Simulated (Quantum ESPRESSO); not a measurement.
# CoPd3 with and without spin polarisation

Aim: the moments that CoPd3 holds when they start parallel.

Program: Quantum ESPRESSO 7.5. Level of theory: PBE; plane waves with GBRV 1.5 PBE potentials, no spin-orbit coupling. Results are calculated unless marked as measured.

**1. The structure**

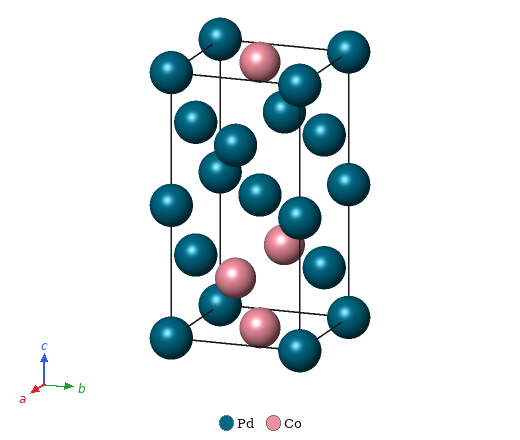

Start, viewed slightly off an axis; palladium blue, cobalt pink. Some periodic images of atoms are drawn too.

The cell was typed by rule, not taken from a database of measured structures.

**2. Start 1: ferro ++**

The signs are those of the starting moments on the seeded atoms, the atoms that are given a moment.

File pw.in:

```
&CONTROL
  calculation = 'scf'
  prefix = 'pwscf'
  outdir = './tmp'
  pseudo_dir = './pseudo'
  disk_io = 'nowf'
/
&SYSTEM
  ibrav = 0
  celldm(1) = 8
  nat = 8
  ntyp = 2
  ecutwfc = 40
  ecutrho = 280
  nbnd = 82
  occupations = 'smearing'
  smearing = 'fd'
  degauss = 0.00367493
  nspin = 2
  starting_magnetization(1) = 0
  starting_magnetization(2) = 0.1
/
&ELECTRONS
  conv_thr = 1.6d-08
  electron_maxstep = 150
  mixing_beta = 0.3
/
ATOMIC_SPECIES
Pd    106.4200 pd_pbe_v1.4.uspp.F.UPF
Co     58.9332 co_pbe_v1.2.uspp.F.UPF
CELL_PARAMETERS alat
   0.8985057183182    0.0000000000000    0.0000000000000
   0.0000000000000    0.8985057183182    0.0000000000000
   0.0000000000000    0.0000000000000    1.7970114366363
ATOMIC_POSITIONS crystal
Pd      0.0000000000    0.0000000000    0.0000000000
Co      0.5000000000    0.5000000000    0.0000000000
Pd      0.5000000000    0.0000000000    0.2500000000
Co      0.0000000000    0.5000000000    0.2500000000
Pd      0.0000000000    0.0000000000    0.5000000000
Pd      0.5000000000    0.5000000000    0.5000000000
Pd      0.5000000000    0.0000000000    0.7500000000
Pd      0.0000000000    0.5000000000    0.7500000000
K_POINTS automatic
9 9 5 0 0 0
```

Run with:

```sh
$ OMP_NUM_THREADS=1 mpirun -n 4 pw.x -nk 4 -in pw.in > pw.out
```

The program printed:

```text
Program PWSCF v.7.5 starts

     Message from routine setup:
     using ibrav=0 with symmetry is DISCOURAGED, use correct ibrav instead

     K-points division:     npool     =       4
     Subspace diagonalization in iterative solution of the eigenvalue problem:

     G-vector sticks info
     --------------------
     sticks:   dense  smooth     PW     G-vecs:    dense   smooth      PW
     Sum        1153     665    193                58773    25529    4191

     Using Slab Decomposition

     bravais-lattice index     =            0
     lattice parameter (alat)  =       8.0000  a.u.
     unit-cell volume          =     742.7839 (a.u.)^3
     number of atoms/cell      =            8
     number of atomic types    =            2
     number of electrons       =       130.00
     number of Kohn-Sham states=           82
     kinetic-energy cutoff     =      40.0000  Ry
     charge density cutoff     =     280.0000  Ry
     scf convergence threshold =      1.6E-08
     mixing beta               =       0.3000
     number of iterations used =            8  plain     mixing
     Exchange-correlation= SLA  PW   PBE  PBE
                           (   1   4   3   4   0   0   0)

     celldm(1)=   8.000000  celldm(2)=   0.000000  celldm(3)=   0.000000
     celldm(4)=   0.000000  celldm(5)=   0.000000  celldm(6)=   0.000000

     crystal axes: (cart. coord. in units of alat)
               a(1) = (   0.898506   0.000000   0.000000 )
               a(2) = (   0.000000   0.898506   0.000000 )
               a(3) = (   0.000000   0.000000   1.797011 )

     reciprocal axes: (cart. coord. in units 2 pi/alat)
               b(1) = (  1.112959  0.000000  0.000000 )
               b(2) = (  0.000000  1.112959  0.000000 )
               b(3) = (  0.000000  0.000000  0.556479 )

     PseudoPot. # 1 for Pd read from file:
     pd_pbe_v1.4.uspp.F.UPF
     Pseudo is Ultrasoft + core correction, Zval = 16.0
     Generated by new atomic code, or converted to UPF format
     Using radial grid of  887 points,  6 beta functions with:
                l(1) =   0
                l(2) =   0
                l(3) =   1
                l(4) =   1
                l(5) =   2
                l(6) =   2
     Q(r) pseudized with  8 coefficients,  rinner =    1.130   1.130   1.130
                                                       1.130   1.130

     PseudoPot. # 2 for Co read from file:
     co_pbe_v1.2.uspp.F.UPF
     Pseudo is Ultrasoft + core correction, Zval = 17.0
     Generated by new atomic code, or converted to UPF format
     Using radial grid of  863 points,  6 beta functions with:
                l(1) =   0
                l(2) =   0
                l(3) =   1
                l(4) =   1
                l(5) =   2
                l(6) =   2
     Q(r) pseudized with  8 coefficients,  rinner =    1.200   1.200   1.200
                                                       1.200   1.200

     atomic species   valence    mass     pseudopotential
     Pd               16.00   106.42000     Pd( 1.00)
     Co               17.00    58.93320     Co( 1.00)

     Starting magnetic structure
     atomic species   magnetization
     Pd              0.000
     Co              0.100

      8 Sym. Ops., with inversion, found ( 4 have fractional translation)

   Cartesian axes

     site n.     atom                  positions (alat units)
         1        Pd     tau(   1) = (   0.0000000   0.0000000   0.0000000  )
         2        Co     tau(   2) = (   0.4492529   0.4492529   0.0000000  )
         3        Pd     tau(   3) = (   0.4492529   0.0000000   0.4492529  )
         4        Co     tau(   4) = (   0.0000000   0.4492529   0.4492529  )
         5        Pd     tau(   5) = (   0.0000000   0.0000000   0.8985057  )
         6        Pd     tau(   6) = (   0.4492529   0.4492529   0.8985057  )
         7        Pd     tau(   7) = (   0.4492529   0.0000000   1.3477586  )
         8        Pd     tau(   8) = (   0.0000000   0.4492529   1.3477586  )

     number of k points=    75  Fermi-Dirac smearing, width (Ry)=  0.0037
                       cart. coord. in units 2pi/alat
        k(    1) = (   0.0000000   0.0000000   0.0000000), wk =   0.0024691
        k(    2) = (   0.0000000   0.0000000   0.1112959), wk =   0.0049383
        k(    3) = (   0.0000000   0.0000000   0.2225918), wk =   0.0049383
        k(    4) = (   0.0000000   0.1236621   0.0000000), wk =   0.0049383
        k(    5) = (   0.0000000   0.1236621   0.1112959), wk =   0.0098765
        [... 70 further k-points ...]

     Dense  grid:    58773 G-vectors     FFT dimensions: (  40,  40,  80)

     Smooth grid:    25529 G-vectors     FFT dimensions: (  30,  30,  60)

     Check: negative core charge=   -0.000011
     Generating pointlists ...
     new r_m :   0.2621 (alat units)  2.0966 (a.u.) for type    1
     new r_m :   0.2621 (alat units)  2.0966 (a.u.) for type    2

     Initial potential from superposition of free atoms

     starting charge     124.9999, renormalised to     130.0000

     negative rho (up, down):  2.482E-01 2.482E-01
     Starting wfcs are   98 randomized atomic wfcs

     Self-consistent Calculation

     iteration #  1     ecut=    40.00 Ry     beta= 0.30
     Davidson diagonalization with overlap
     ethr =  1.00E-02,  avg # of iterations =  3.1

     negative rho (up, down):  2.461E-01 2.461E-01

     total energy              =   -1777.77012059 Ry
     estimated scf accuracy    <      35.14391476 Ry

     total magnetization       =     0.98 Bohr mag/cell
     absolute magnetization    =     1.20 Bohr mag/cell

     iteration #  2     ecut=    40.00 Ry     beta= 0.30
     Davidson diagonalization with overlap
     ethr =  1.00E-02,  avg # of iterations =  4.2

     negative rho (up, down):  2.482E-01 2.482E-01

     total energy              =   -1776.31385058 Ry
     estimated scf accuracy    <     220.03601215 Ry

     total magnetization       =     0.23 Bohr mag/cell
     absolute magnetization    =     0.26 Bohr mag/cell

     iteration #  3     ecut=    40.00 Ry     beta= 0.30
     Davidson diagonalization with overlap
     ethr =  1.00E-02,  avg # of iterations =  3.5

     negative rho (up, down):  2.480E-01 2.480E-01

     total energy              =   -1786.99146126 Ry
     estimated scf accuracy    <       9.30399278 Ry

     total magnetization       =     1.01 Bohr mag/cell
     absolute magnetization    =     1.32 Bohr mag/cell

     [... further iterations left out ...]

     iteration # 18     ecut=    40.00 Ry     beta= 0.30
     Davidson diagonalization with overlap
     ethr =  5.59E-10,  avg # of iterations =  1.2

     negative rho (up, down):  2.523E-01 2.490E-01

     total energy              =   -1789.16005830 Ry
     estimated scf accuracy    <       0.00000014 Ry

     total magnetization       =     6.03 Bohr mag/cell
     absolute magnetization    =     6.59 Bohr mag/cell

     iteration # 19     ecut=    40.00 Ry     beta= 0.30
     Davidson diagonalization with overlap
     ethr =  1.11E-10,  avg # of iterations =  1.2

     negative rho (up, down):  2.523E-01 2.490E-01

     total energy              =   -1789.16005835 Ry
     estimated scf accuracy    <       0.00000005 Ry

     total magnetization       =     6.03 Bohr mag/cell
     absolute magnetization    =     6.59 Bohr mag/cell

     iteration # 20     ecut=    40.00 Ry     beta= 0.30
     Davidson diagonalization with overlap
     ethr =  4.15E-11,  avg # of iterations =  1.8

     negative rho (up, down):  2.523E-01 2.490E-01

     total energy              =   -1789.16005837 Ry
     estimated scf accuracy    <       0.00000003 Ry

     total magnetization       =     6.03 Bohr mag/cell
     absolute magnetization    =     6.59 Bohr mag/cell

     iteration # 21     ecut=    40.00 Ry     beta= 0.30
     Davidson diagonalization with overlap
     ethr =  2.47E-11,  avg # of iterations =  2.0

     negative rho (up, down):  2.523E-01 2.490E-01

     Magnetic moment per site  (integrated on atomic sphere of radius R)
     atom   1 (R=0.262)  charge= 14.3418  magn=  0.3782
     atom   2 (R=0.262)  charge= 15.8074  magn=  2.1386
     atom   3 (R=0.262)  charge= 14.3418  magn=  0.3782
     atom   4 (R=0.262)  charge= 15.8074  magn=  2.1386
     atom   5 (R=0.262)  charge= 14.3711  magn=  0.3429
     atom   6 (R=0.262)  charge= 14.3781  magn=  0.2735
     atom   7 (R=0.262)  charge= 14.3711  magn=  0.3429
     atom   8 (R=0.262)  charge= 14.3781  magn=  0.2735

     End of self-consistent calculation

     Number of k-points >= 100: set verbosity='high' to print the bands.

     the Fermi energy is    19.0433 ev

!    total energy              =   -1789.16005839 Ry
     estimated scf accuracy    <          3.2E-09 Ry
     smearing contrib. (-TS)   =      -0.00597560 Ry
     internal energy E=F+TS    =   -1789.15408279 Ry

     The total energy is F=E-TS. E is the sum of the following terms:
     one-electron contribution =    -586.41647623 Ry
     hartree contribution      =     398.68765387 Ry
     xc contribution           =    -253.71223143 Ry
     ewald contribution        =   -1347.71302901 Ry

     total magnetization       =     6.03 Bohr mag/cell
     absolute magnetization    =     6.59 Bohr mag/cell

     convergence has been achieved in  21 iterations

=------------------------------------------------------------------------------=
   JOB DONE.
=------------------------------------------------------------------------------=
```

Wall time 6 min (4 MPI ranks of Intel Xeon at 2.70GHz, shared host); peak memory 1.1 GiB.

Spin moment in the atom's sphere by atom:

| atom | spin moment in the atom's sphere (μB) |
| --- | --- |
| Pd1 | 0.38 |
| Co2 | 2.14 |
| Pd3 | 0.38 |
| Co4 | 2.14 |
| Pd5 | 0.34 |
| Pd6 | 0.27 |
| Pd7 | 0.34 |
| Pd8 | 0.27 |

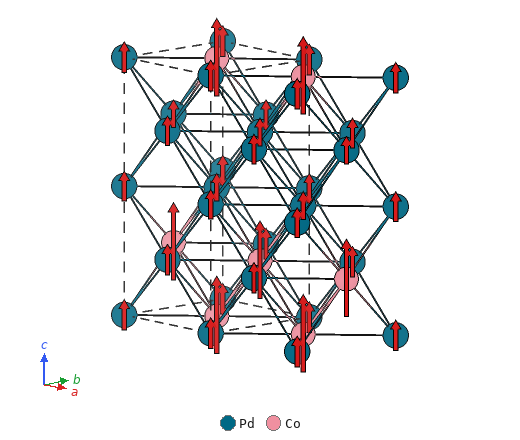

Spin moment in the atom's sphere as arrows, the longest 2.14 μB. Up and down stand for the sign. Arrows give size and sign along the axis of quantisation, drawn up and down the page. Each arrow also spans its atom, so small moments look longer than they are. 2×1×1 cells are drawn. Some periodic images of atoms are drawn too.

Read from the output:

```
smearing term TS       : 0.08130 eV
magnetization          : 6.027 μB
absolute magnetization : 6.586 μB
final state            : ferromagnetic
```

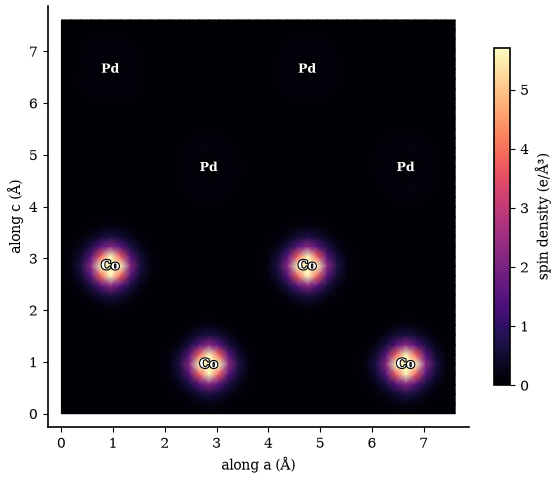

Spin density in the ac plane at fractional y = 0.500, with atoms of Co and Pd within 0.2 Å of it. The map starts off the cell's origin, so that atoms lie inside it.

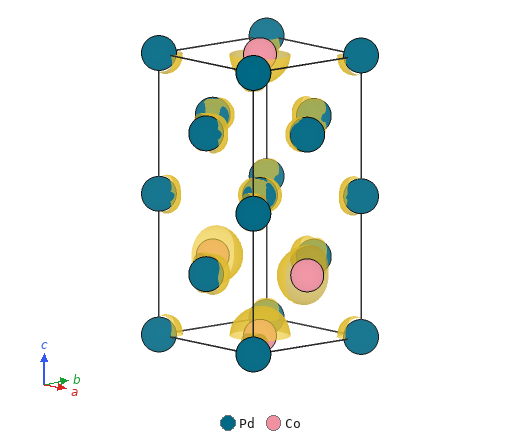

Surface of spin density = 0.16 e/Å³, which holds about 70 % of the integral of its size.

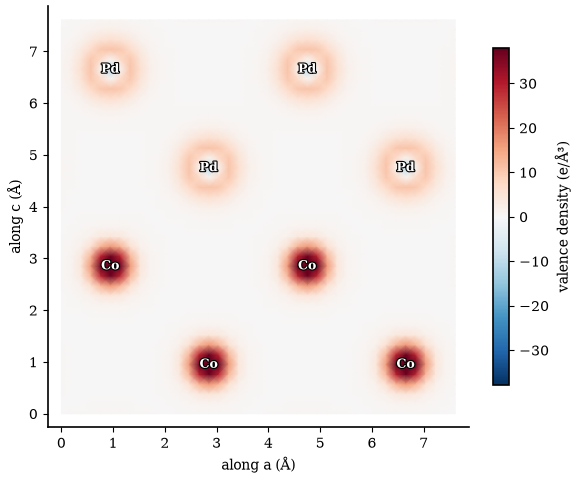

Valence density in the ac plane at fractional y = 0.500, with atoms of Co and Pd within 0.2 Å of it. It is the smooth field of the valence electrons, not physical close to the nuclei. The map starts off the cell's origin, so that atoms lie inside it.

**3. Run 2, typed as no spin polarisation**

pw.in, as its differences from that of step 2:

```diff
@@ -14,3 +14,3 @@
   ecutrho = 280
-  nbnd = 82
+  nbnd = 80
   occupations = 'smearing'
@@ -18,5 +18,2 @@
   degauss = 0.00367493
-  nspin = 2
-  starting_magnetization(1) = 0
-  starting_magnetization(2) = 0.1
 /
```

The program printed:

```text
[banner, memory and clock lines left out]
Program PWSCF v.7.5 starts

     Message from routine setup:
     using ibrav=0 with symmetry is DISCOURAGED, use correct ibrav instead

     bravais-lattice index     =            0
     lattice parameter (alat)  =       8.0000  a.u.
     unit-cell volume          =     742.7839 (a.u.)^3
     number of atoms/cell      =            8
     number of atomic types    =            2
     number of electrons       =       130.00
     number of Kohn-Sham states=           80
     kinetic-energy cutoff     =      40.0000  Ry
     charge density cutoff     =     280.0000  Ry
     scf convergence threshold =      1.6E-08
     mixing beta               =       0.3000
     number of iterations used =            8  plain     mixing
     Exchange-correlation= SLA  PW   PBE  PBE
                           (   1   4   3   4   0   0   0)

     celldm(1)=   8.000000  celldm(2)=   0.000000  celldm(3)=   0.000000
     celldm(4)=   0.000000  celldm(5)=   0.000000  celldm(6)=   0.000000

     crystal axes: (cart. coord. in units of alat)
               a(1) = (   0.898506   0.000000   0.000000 )
               a(2) = (   0.000000   0.898506   0.000000 )
               a(3) = (   0.000000   0.000000   1.797011 )

     reciprocal axes: (cart. coord. in units 2 pi/alat)
               b(1) = (  1.112959  0.000000  0.000000 )
               b(2) = (  0.000000  1.112959  0.000000 )
               b(3) = (  0.000000  0.000000  0.556479 )

     PseudoPot. # 1 for Pd read from file:
     pd_pbe_v1.4.uspp.F.UPF
     Pseudo is Ultrasoft + core correction, Zval = 16.0

     PseudoPot. # 2 for Co read from file:
     co_pbe_v1.2.uspp.F.UPF
     Pseudo is Ultrasoft + core correction, Zval = 17.0

     atomic species   valence    mass     pseudopotential
     Pd               16.00   106.42000     Pd( 1.00)
     Co               17.00    58.93320     Co( 1.00)

      8 Sym. Ops., with inversion, found ( 4 have fractional translation)

   Cartesian axes

     site n.     atom                  positions (alat units)
         1        Pd     tau(   1) = (   0.0000000   0.0000000   0.0000000  )
         2        Co     tau(   2) = (   0.4492529   0.4492529   0.0000000  )
         3        Pd     tau(   3) = (   0.4492529   0.0000000   0.4492529  )
         4        Co     tau(   4) = (   0.0000000   0.4492529   0.4492529  )
         5        Pd     tau(   5) = (   0.0000000   0.0000000   0.8985057  )
         6        Pd     tau(   6) = (   0.4492529   0.4492529   0.8985057  )
         7        Pd     tau(   7) = (   0.4492529   0.0000000   1.3477586  )
         8        Pd     tau(   8) = (   0.0000000   0.4492529   1.3477586  )

     number of k points=    75  Fermi-Dirac smearing, width (Ry)=  0.0037
                       cart. coord. in units 2pi/alat
        k(    1) = (   0.0000000   0.0000000   0.0000000), wk =   0.0049383
        k(    2) = (   0.0000000   0.0000000   0.1112959), wk =   0.0098765
        k(    3) = (   0.0000000   0.0000000   0.2225918), wk =   0.0098765
        k(    4) = (   0.0000000   0.1236621   0.0000000), wk =   0.0098765
        k(    5) = (   0.0000000   0.1236621   0.1112959), wk =   0.0197531
        [... 70 further k-points ...]

     Dense  grid:    58773 G-vectors     FFT dimensions: (  40,  40,  80)

     Smooth grid:    25529 G-vectors     FFT dimensions: (  30,  30,  60)

     Check: negative core charge=   -0.000011

     Initial potential from superposition of free atoms

     starting charge     124.9999, renormalised to     130.0000

     negative rho (up, down):  4.964E-01 0.000E+00
     Starting wfcs are   98 randomized atomic wfcs

     Self-consistent Calculation

     iteration #  1     ecut=    40.00 Ry     beta= 0.30
     Davidson diagonalization with overlap
     ethr =  1.00E-02,  avg # of iterations =  2.4

     negative rho (up, down):  4.922E-01 0.000E+00

     total energy              =   -1777.35086629 Ry
     estimated scf accuracy    <      35.93955881 Ry

     iteration #  2     ecut=    40.00 Ry     beta= 0.30
     Davidson diagonalization with overlap
     ethr =  1.00E-02,  avg # of iterations =  4.7

     negative rho (up, down):  4.965E-01 0.000E+00

     total energy              =   -1776.32752463 Ry
     estimated scf accuracy    <     226.67988406 Ry

     [... further iterations left out ...]

     iteration # 15     ecut=    40.00 Ry     beta= 0.30
     Davidson diagonalization with overlap
     ethr =  7.32E-10,  avg # of iterations =  1.2

     negative rho (up, down):  5.015E-01 0.000E+00

     total energy              =   -1789.07190333 Ry
     estimated scf accuracy    <       0.00000055 Ry

     iteration # 16     ecut=    40.00 Ry     beta= 0.30
     Davidson diagonalization with overlap
     ethr =  4.22E-10,  avg # of iterations =  1.0

     negative rho (up, down):  5.015E-01 0.000E+00

     End of self-consistent calculation

     [... lines left out ...]
     the Fermi energy is    18.8749 ev

!    total energy              =   -1789.07190338 Ry
     estimated scf accuracy    <          9.7E-10 Ry
     smearing contrib. (-TS)   =      -0.01392018 Ry
     internal energy E=F+TS    =   -1789.05798320 Ry

     The total energy is F=E-TS. E is the sum of the following terms:
     one-electron contribution =    -586.85307473 Ry
     hartree contribution      =     398.99794477 Ry
     xc contribution           =    -253.48982424 Ry
     ewald contribution        =   -1347.71302901 Ry

     convergence has been achieved in  16 iterations
```

The job ended after 2.1 min (4 MPI ranks; peak memory 0.79 GiB).

This step gave:

```
smearing term TS : 0.1894 eV
final state      : non-magnetic (no spin polarisation)
```

**4. Ranking**

An order is kept where moments of 0.15 μB or more survive with the typed signs; meshes match where a doubled cell samples the same k points as the first cell.

Orders:

```csv
start,final state,typed order kept,energy over the lowest (meV a seeded atom),largest site moment (μB),net moment (μB a cell of the first run),mesh matched,CPU time (s)
ferro ++,ferromagnetic,yes,0,2.139,6.027,yes,1448
no spin polarisation,non-magnetic,-,599.7,0,0,yes,496.4
```

**5. Outcome**

| Property | Result |
| --- | --- |
| state found | ferromagnetic (from ferro ++) |
| largest site moment | 2.14 μB |
| state without moments | 600 meV a seeded atom higher |

What this shows: No opposed start was run, so this says nothing of the order that the crystal takes. The cell was built by rule and the atoms were not relaxed, which can move these energies.

[Logs and program files are shortened in this print: banners, set-up blocks, solver, clock and traceback lines can be left out without a mark of their own.]

[Logs are printed without paths, hosts, clocks, repeated set-up lines and the standing remarks that a program may print on its own settings, such as how far it seeks lower states.]

[Hosts, paths, dates, database ids (printed as entryN), source tags and the programs' standing remarks are cut or masked in the printed files.]

[Where a cell is said to come from a database of computed structures, the database is the Materials Project.]
